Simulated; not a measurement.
W4S8F: geometry relaxation (part 1 of 4)

- system: W4S8F (slab, 13 atoms in the cell)
- method: DFT PBE+D3(BJ), scalar-relativistic, plane waves, PAW, PAW set soft_1, spin-polarised

The input holds or restrains some coordinates. Forces given for the steps count only the free coordinates. Figures and captions count atoms from 1; the log counts them from 0 in places.

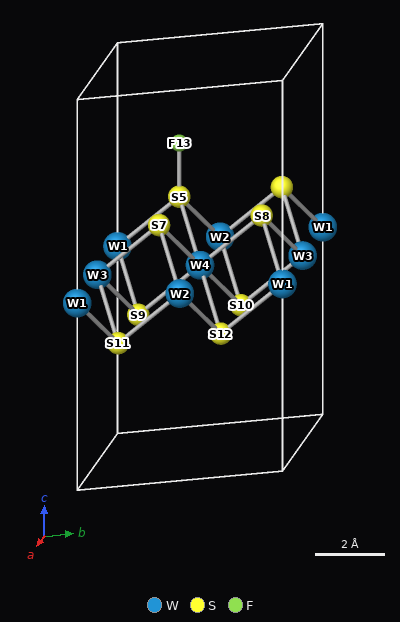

Fig. 1: The structure as given in the input (ball-and-stick view of the cell of the calculation, with the vacuum cut short, seen slightly off an axis; atoms are numbered from 1 in the order of the input). An atom can appear more than once, as a periodic image.

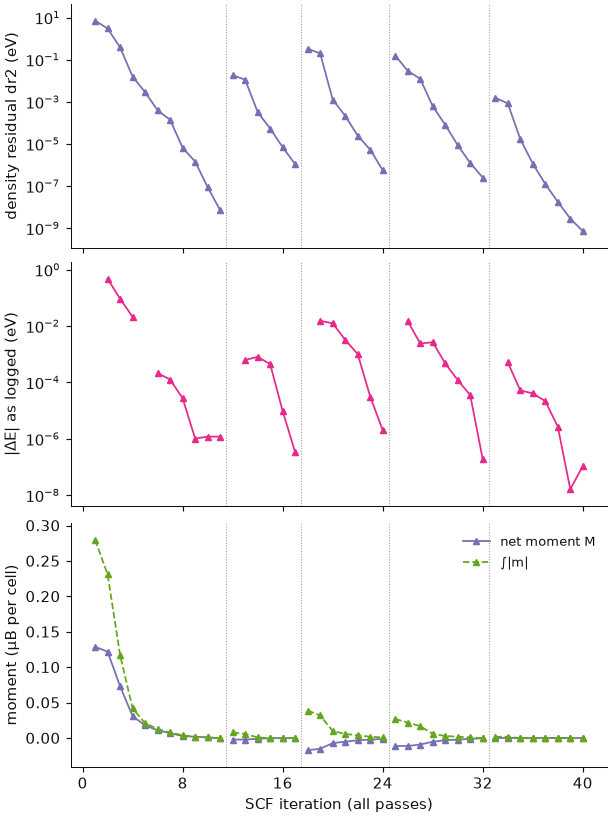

Fig. 2: Convergence of the self-consistent field: density residual dr2, size of the energy change and magnetic moment against the SCF iteration. The dotted lines part the SCF passes of the relaxation: geometry steps, rejected trials and re-solves on a re-selected basis. The 5 passes take 6 to 11 iterations each, 40 in all. The net moment goes from 0.1 to 0.0 μB per cell, and ∫|m| falls to zero.

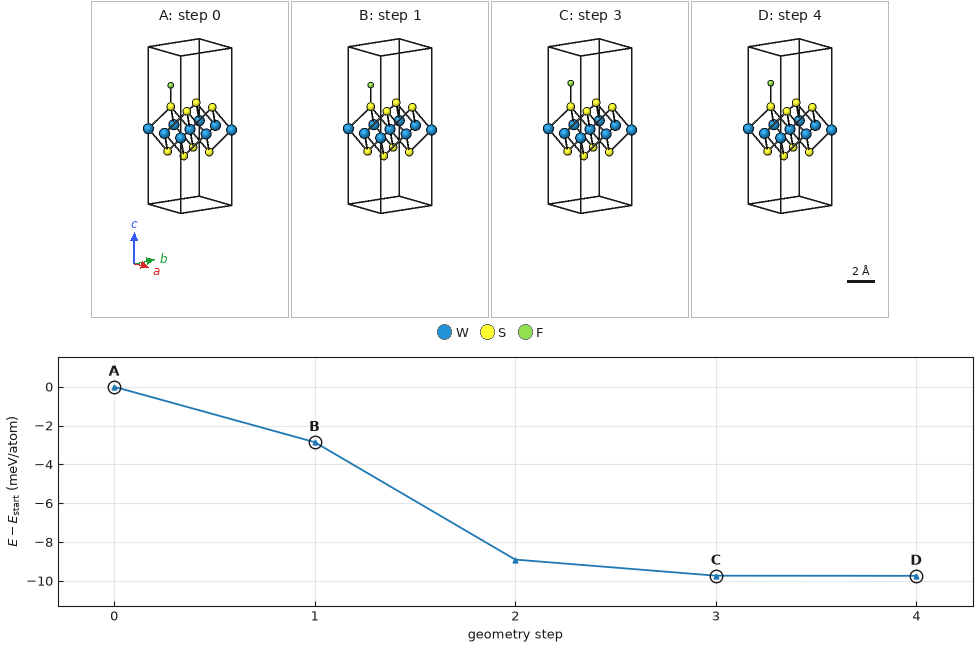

Fig. 3: Frames of the restrained relaxation (ball-and-stick view of the cell of the calculation, with the vacuum cut short, seen slightly off an axis) above the curves, on which the letters mark them (the first geometry is step 0 here and step 1 in the log).

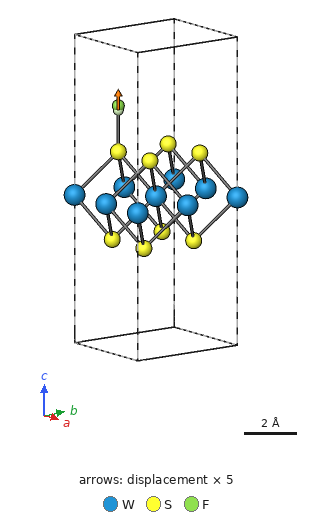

Fig. 4: Start (faint) and end (solid) with the displacements as orange arrows, magnified 5 times (ball-and-stick view of the cell of the calculation, with the vacuum cut short, seen slightly off an axis). After 4 geometry steps the energy has fallen by 9.7 meV per atom. Largest force component: 1.8 eV/Å at the start, 0.0033 eV/Å at the end. F13 moves most: 0.17 Å. S and W stay in place. The cell doesn't change. Among the contacts that change: S5–F13 1.620 → 1.787 Å. (Atoms are counted from 1 in the order of the input.)

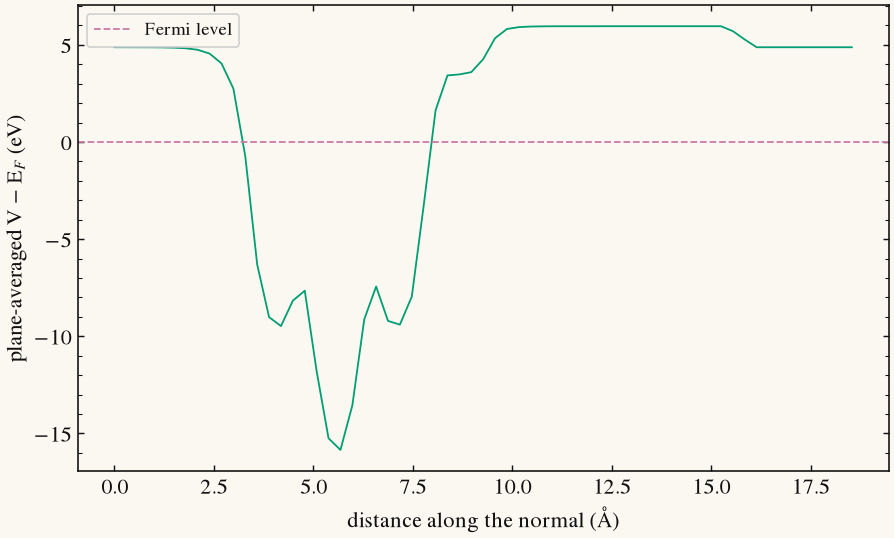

Fig. 5: Plane average of the electrostatic potential energy of an electron across the cell, from the Fermi level. The vacuum level lies 5.96 eV above the Fermi level on the upper side and 4.88 eV on the lower.

The input and output of the run follow.

Input file:
```yaml
crystal:
  lattice:
    - [6.3373531497, -1.0e-10, 0.0]
    - [-3.1686765748, 5.4883088204, 0.0]
    - [0.0, 0.0, 18.685733486]
  atoms:
    - { symbol: W, position: [0.0, 0.0, 0.2993121328] }
    - { symbol: W, position: [0.0, 0.5, 0.2993121328] }
    - { symbol: W, position: [0.5, 0.0, 0.2993121328] }
    - { symbol: W, position: [0.5, 0.5, 0.2993121328] }
    - { symbol: S, position: [0.1666666667, 0.3333333333, 0.3845572073] }
    - { symbol: S, position: [0.1666666667, 0.8333333333, 0.3845572073] }
    - { symbol: S, position: [0.6666666667, 0.3333333333, 0.3845572073] }
    - { symbol: S, position: [0.6666666667, 0.8333333333, 0.3845572073] }
    - { symbol: S, position: [0.3333333333, 0.1666666667, 0.2140670583] }
    - { symbol: S, position: [0.3333333333, 0.6666666667, 0.2140670583] }
    - { symbol: S, position: [0.8333333333, 0.1666666667, 0.2140670583] }
    - { symbol: S, position: [0.8333333333, 0.6666666667, 0.2140670583] }
    - { symbol: F, position: [0.1666666667, 0.3333333333, 0.4712543659], spin: 1.0 }
basis:
  ecutwfc: 420
kpoints:
  mp_grid: { grid: [6, 6, 1] }
hamiltonian:
  xc: pbe
  pseudopotentials: { kind: paw, paw: { folder: soft_1 } }
  dispersion: d3bj
scf:
  occupations: { method: gaussian, width: 0.1 }
output:
  forces: true
  eigenvalues: true
  populations: true
magnetization:
  spin_polarized: true
relax:
  adjacent_minimum: "off"
  f_tol: 0.025
  max_steps: 16
  constraints:
    - { sites: [0, 1, 2, 3, 4, 5, 6, 7, 8, 9, 10, 11] }
    - { sites: [12], fix: xy }
efield:
  axis: 3
  dipole_correction: true
  ramp_width: 0.04
```

Command:
```bash
dft run input.yaml --threads 4 --pin off --max-ram 12288MiB --backend cpu --events-out ev --progress --plain --runs-dir out
```

Output:
```
Engine: dft, aarch64-unknown-linux-gnu
Pseudopotentials: kind: paw
Pseudopotential: W, paw, valence charge 14, recommended cutoff 420 eV (normal), [file]
Pseudopotential: S, paw, valence charge 6, recommended cutoff 420 eV (normal), [file]
Pseudopotential: F, paw, valence charge 7, recommended cutoff 420 eV (normal), [file]
Functional definition: PBE
  parameter kappa = 0.804
  parameter beta = 0.06672455060314922
  exchange = pbe_x(kappa = kappa, mu = beta*pi^2/3)
  correlation = pbe_c(beta = beta)
Crystal: 13 atoms, lattice volume = 649.915 Å³
Basis set: ecut = 420 eV, 12747 PW (Γ), exchange–correlation on 90×90×250 points (8 copies of the dense FFT grid, shifted against one another)
Bands: 69, of which v1, the nominal top of the filled ones, is band 56 counted from 1 (55 counted from 0)
Symmetry: 6 space group operations
k-points: 7 of 36 (time reversal used)
Non-local potential: W, projectors of the file, l = 0: 3, l = 1: 2, l = 2: 2, l = 3: 1
Non-local potential: S, projectors of the file, l = 0: 2, l = 1: 2, l = 2: 1
Non-local potential: F, projectors of the file, l = 0: 2, l = 1: 2, l = 2: 1
PAW form: soft (Blöchl's): semilocal exchange-correlation on the pseudo side does not see the compensation charge
PAW one-centre angular grid: W, 590 points (default); XC on 64 Gauss nodes
PAW one-centre angular grid: S, 110 points (default); XC on 64 Gauss nodes
PAW one-centre angular grid: F, 110 points (default); XC on 64 Gauss nodes
Initial density: superposition of atomic densities (neutral atoms: chi_scale 0, normalization atom)
Starting moments: Σ|m| = 1 μB on 1 of 13 sites
Initial wavefunctions: pseudopotential atomic-orbital guess
Functional: x = pbe(κ = 0.804, μ = 0.2195149727645171), c = pbe(β = 0.06672455060314922)
```

Timing: the PBE+D3(BJ) relaxation behind this (13 atoms in its input) took 82 s of wall time on 4 threads of Arm Neoverse V2, with a peak memory of 1.5 GiB. The host was shared with other jobs. The program was a development build.
